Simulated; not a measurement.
# Calculations on CH₆BCl

**1. Relaxation**

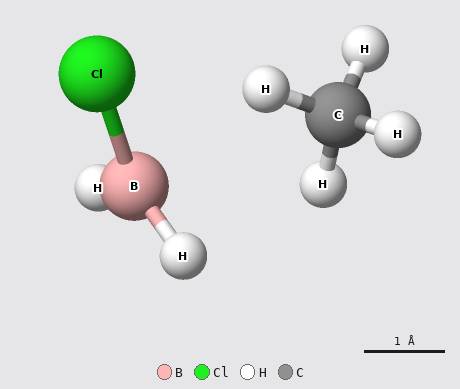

Starting structure of CH6BCl. The picture is a ball-and-stick view, seen at a tilt.

The run was meant to prepare an end point of a later path (reaction) calculation, from a guessed geometry; whether the relaxed structure still is that end point isn't judged here.

Computed with an electronic-structure code, RKS PBE/def2-TZVP.

The input:
```yaml
crystal:
  periodic: [false, false, false]
  atoms:
    - { symbol: B, position_ang: [-0.609955, 0.188958, -1.454517] }
    - { symbol: Cl, position_ang: [0.8037, 1.06784, -2.193886] }
    - { symbol: H, position_ang: [-0.665083, -0.992128, -1.647869] }
    - { symbol: H, position_ang: [-1.460044, 0.836707, -0.926774] }
    - { symbol: H, position_ang: [0.674902, 0.054217, 0.236187] }
    - { symbol: C, position_ang: [0.376629, -0.220495, 1.245274] }
    - { symbol: H, position_ang: [0.173869, 0.691884, 1.81732] }
    - { symbol: H, position_ang: [1.219016, -0.766632, 1.688102] }
    - { symbol: H, position_ang: [-0.513134, -0.860351, 1.236264] }
basis:
  gaussian: { orbitals: def2-TZVP }
hamiltonian:
  xc: pbe
relax:
  f_tol: 0.03
  max_steps: 50
```

Launched with:
```bash
dft run input.yaml --threads 4 --pin off --max-ram 5120MiB --backend cpu --events-out ev --progress --plain --runs-dir out
```

Question: Where does the relaxation end?

Answer: The largest move after the best rigid fit is that of H5, 0.71 Å. Largest moves by element: H 0.71 Å, Cl 0.51 Å, B 0.40 Å, C 0.31 Å. Among the contacts that change: B1–Cl2 1.821 → 1.743 Å, H5–C6 1.088 → 1.098 Å, B1–H4 1.192 → 1.197 Å. Bond angles that change, for instance: H5–C6–H8 106.8° → 109.2°. After 9 accepted moves (11 points after the start) the energy has fallen by 0.133 eV. Largest force component: 0.99 eV/Å at the start, 0.02 eV/Å at the end. The line search rejected the trial steps at points 8, 10 of the run, counted from 0. The forces were under the threshold at step 7 (counted from 0), but the run went on from there.

Final geometry:

```xyz
9

B    -0.7856    0.2631   -1.8041
Cl    0.4977    1.1340   -2.5992
H    -0.8040   -0.9289   -1.9104
H    -1.5978    0.8941   -1.1924
H     1.2259   -0.0381    0.6779
C     0.5371   -0.2715    1.5003
H     0.1946    0.6600    1.9669
H     1.0595   -0.8849    2.2452
H    -0.3276   -0.8278    1.1159
```

The end point in the same view:

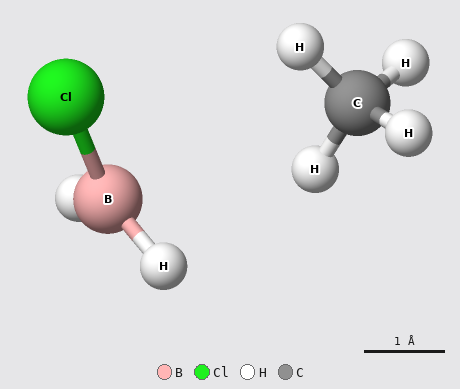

**2. Relaxation**

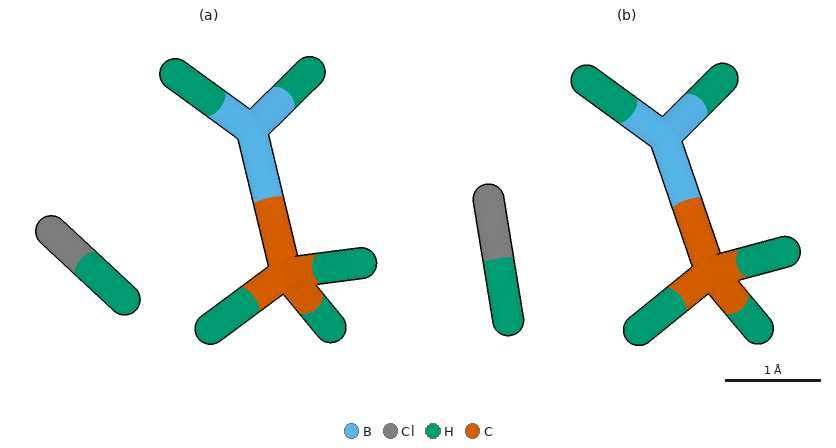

The structure of CH$_{6}$BCl before (left) and after (right) a relaxation, at one scale.

Style: stick. Shown from a free direction.

The run was meant to prepare an end point of a later path (reaction) calculation, from a guessed geometry; whether the relaxed structure still is that end point isn't judged here.

The calculation used an electronic-structure code, RKS PBE/def2-TZVP.

Input file:
```yaml
crystal:
  periodic: [false, false, false]
  atoms:
    - { symbol: B, position_ang: [-0.849796, -0.320332, -0.450547] }
    - { symbol: Cl, position_ang: [1.447918, 1.362443, -1.817893] }
    - { symbol: H, position_ang: [-0.75456, -1.263851, -1.189986] }
    - { symbol: H, position_ang: [-1.677441, 0.522602, -0.67259] }
    - { symbol: H, position_ang: [1.417579, 0.927403, -0.57953] }
    - { symbol: C, position_ang: [-0.004923, -0.274986, 0.8891] }
    - { symbol: H, position_ang: [0.12256, 0.714136, 1.352548] }
    - { symbol: H, position_ang: [0.947261, -0.824654, 0.871551] }
    - { symbol: H, position_ang: [-0.648697, -0.842763, 1.597446] }
basis:
  gaussian: { orbitals: def2-TZVP }
hamiltonian:
  xc: pbe
relax:
  f_tol: 0.03
  max_steps: 50
output:
  orbitals: {}
```

Command:
```bash
dft run input.yaml --threads 4 --pin off --max-ram 5120MiB --backend cpu --events-out ev --progress --plain --runs-dir out
```

What changed between the two?

Answer. The energy falls by 1.40 kcal/mol in 9 accepted moves (10 points after the start). The largest force component goes from 0.52 to 0.015 eV/Å. The line search rejected the trial step at point 1 of the run, counted from 0. H5 moves most after the best rigid fit: 0.59 Å. Largest moves by element: H 0.59 Å, Cl 0.47 Å, B 0.11 Å, C 0.10 Å. Among the contacts that change: B1–Cl2 3.159 → 2.647 Å, Cl2–H5 1.313 → 1.292 Å, B1–C6 1.584 → 1.567 Å.

Limits of the set-up: the start holds two separate molecules, 2.3 Å apart at their closest, whose relative position is a soft coordinate and is computed without a dispersion correction.

**3. Path**

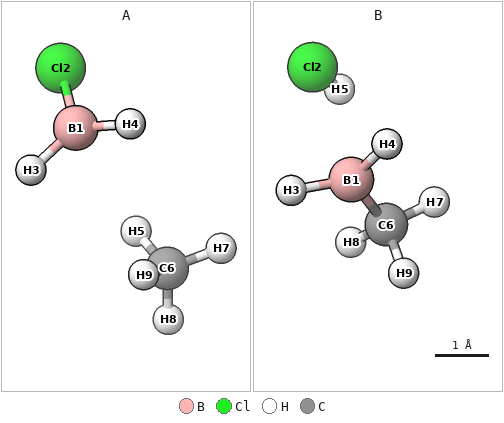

The two relaxed end points of a path for CH6BCl, made up at the start of BH₂Cl and CH₄. Style: ball-and-stick. Shown from a free direction.

All numbers below come from an electronic-structure code, RKS PBE/def2-TZVP.

Run with 9 movable images; climbing image; force threshold 0.03 eV/Å; iteration limit 60.

Start:
```xyz
9

B    -0.7794    0.2670   -1.8062
Cl    0.5084    1.1358   -2.5963
H    -0.8001   -0.9249   -1.9140
H    -1.5921    0.8991   -1.1964
H     1.2237   -0.0417    0.6817
C     0.5318   -0.2744    1.5017
H     0.1900    0.6573    1.9682
H     1.0505   -0.8898    2.2474
H    -0.3330   -0.8283    1.1139
```

End:
```xyz
9

B    -0.7335   -0.1717   -0.5221
Cl    1.3195    1.0199   -1.6930
H    -0.6692   -1.0860   -1.3038
H    -1.4535    0.7553   -0.7932
H     2.0259    1.0808   -0.6130
C    -0.1791   -0.3405    0.9337
H     0.0025    0.5965    1.4804
H     0.6903   -1.0071    1.0312
H    -1.0030   -0.8471    1.4799
```

Q: What barrier does the band find between them, and by what path?

A: The highest point, image 7, lies 1.36 eV above the start and 0.39 eV above the end; the end is at +0.97 eV relative to the start. Breaking: B1–Cl2 (1.74 → 2.15 at the top → 2.65 Å), H5–C6 (1.10 → 1.50 at the top → 3.05 Å). Forming: B1–C6 (3.60 → 1.69 at the top → 1.57 Å), Cl2–H5 (3.56 → 1.51 at the top → 1.29 Å). The band converged in 22 iterations, with a climbing image at the top.

Energies of the converged images:

| image | path (Å) | E (eV) |
| --- | --- | --- |
| 0 | 0.00 | 0.000 |
| 1 | 0.54 | 0.001 |
| 2 | 1.07 | 0.002 |
| 3 | 1.61 | 0.020 |
| 4 | 2.15 | 0.090 |
| 5 | 2.69 | 0.292 |
| 6 | 3.22 | 0.799 |
| 7 | 3.76 | 1.360 |
| 8 | 4.32 | 1.122 |
| 9 | 4.87 | 1.006 |
| 10 | 5.43 | 0.975 |

The geometry at the top of the path:

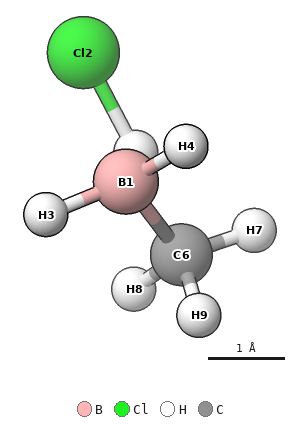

Limits of the set-up: the start holds two separate molecules, 3.1 Å apart at their closest, whose relative position is a soft coordinate and is computed without a dispersion correction.

The run took 4.8 min on 4 threads of Arm Neoverse N1 (shared host), peak memory 0.21 GiB.
